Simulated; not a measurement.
# HO: atomisation energy in Python

A script is to give an atomisation energy; the system is HO.

Computed with an electronic-structure code, driven from Python. Level of theory: CCSD(T)/def2-TZVP.

## (1) The system

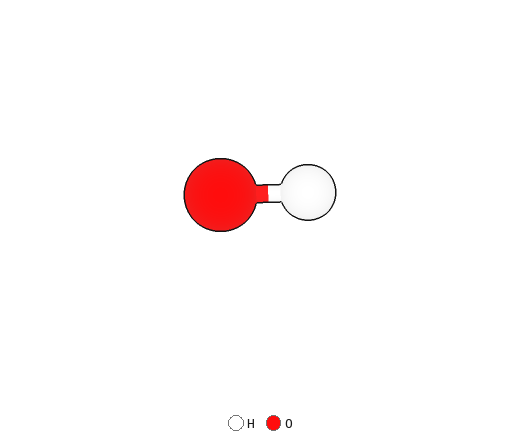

The starting structure, viewed from a chosen angle; hydrogen white, oxygen red.

The script holds or builds the structure itself.

## (2) The script

tae_ho.py

```python
# -*- coding: utf-8 -*-
"""Atomisation energy of HO at the given geometry."""

from collections import Counter

import dft


def single_point(molecule, charge=0, unpaired=0):
    calc = molecule.calculation().basis(gaussian="def2-TZVP").correlation("ccsd_t").accuracy("high")
    if charge:
        calc = calc.charge(charge)
    if unpaired:
        calc = calc.spin("collinear", total=unpaired)
    return calc.run().report["free_energy_ev"]

molecule = (
    dft.Crystal.molecule()
    .atom("H", [0.0, 0.0, 0.0])
    .atom("O", [0.0, 0.0, 0.92])
)

# unpaired electrons of the ground-state atoms
unpaired = {"H": 1, "O": 2}
counts = Counter(site.symbol for site in molecule.cartesian_sites)
atom_energy = {s: single_point(dft.Crystal.molecule().atom(s, (0, 0, 0)), 0, unpaired[s]) for s in counts}
whole = single_point(molecule, 0, 1)
for s, e in atom_energy.items():
    print(f"{s:2s} x{counts[s]}  {e:14.5f} eV")
print(f"HO: {whole:.5f} eV")
split = sum(counts[s] * e for s, e in atom_energy.items()) - whole
print(f"atomisation energy (no zero-point term): {split:.3f} eV, {split / sum(counts.values()):.3f} eV an atom")
```

## (3) The calls as engine input

The package turns the script's settings into the engine's input (first run):

```yaml
crystal:
  periodic: [false, false, false]
  atoms:
    - { symbol: H, position_ang: [0.0, 0.0, 0.0] }
accuracy: high
basis:
  gaussian:
    orbitals: def2-TZVP
magnetization:
  spin_polarized: true
  initial_magnetization: 1.0
correlation:
  method: ccsd_t
```

## (4) Running it

On the command line:

```bash
$ python tae_ho.py
```

Log:

```text
H  x1       -13.60052 eV
O  x1     -2040.22117 eV
HO: -2058.09538 eV
atomisation energy (no zero-point term): 4.274 eV, 2.137 eV an atom
```

Wall time 2 s (1 thread of Arm Neoverse V1, shared host); peak memory 0.18 GiB.

## (5) What changed from run to run

The engine's inputs for the other runs:

Run 2, against run 1:

```diff
@@ -4 +4 @@
-    - { symbol: H, position_ang: [0.0, 0.0, 0.0] }
+    - { symbol: O, position_ang: [0.0, 0.0, 0.0] }
@@ -11 +11 @@
-  initial_magnetization: 1.0
+  initial_magnetization: 2.0
```

Run 3, against run 1:

```diff
@@ -4,0 +5 @@
+    - { symbol: O, position_ang: [0.0, 0.0, 0.92] }
```

## (6) Run by run

One row for each of the 3 runs:

| run | system | unpaired or total moment | energy (eV) | <S²> | iterations in all | CPU time (s) |
| --- | --- | --- | --- | --- | --- | --- |
| 1 | H | 1 | -13.6005 | 0.75 | 15 | 0.08 |
| 2 | O | 2 | -2040.2212 | 2.01 | 79 | 0.58 |
| 3 | HO | 1 | -2058.0954 | 0.76 | 49 | 0.82 |

Totals carry meaning only in balanced differences at one level of theory.

## (7) What came out

```
                         quantity     value
atomisation energy, no zero point  4.274 eV
                    runs compared         3
```

In words: Zero-point motion and spin-orbit terms of the atoms are left out, and both would lower it. 4.274 eV from the electronic energies, without the zero-point term. The geometry is a force-field or estimated start, not a minimum of this method, and the basis set is short of its limit. All parts are taken at fixed geometry, without zero-point energy. The species is open-shell (spin multiplicity 2).
